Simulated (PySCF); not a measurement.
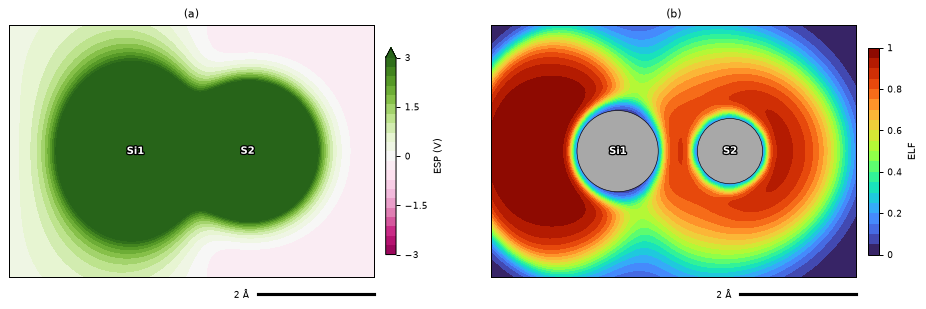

*SiS. (a) electrostatic potential; (b) ELF on a plane that holds the molecular axis. Grey discs cover the atomic cores in the ELF map.*

Computed with PBE0/def2-TZVPPD, non-relativistic Hamiltonian with scalar-relativistic core potentials where named, at a bond length of 1.935 Å in PySCF 2.14.0.

Describe what can be read from this map.

Answer.
- The section cuts through Si and S sites.
- Si–S (1.93 Å): the ELF peaks at about 0.85 between the atoms: localised, covalent bonding.
- The ELF also peaks beside S2 and Si1, away from the bonds: lone-pair regions.
- Outside the dense part of the molecule the potential is most negative (−0.4 V) near S2.
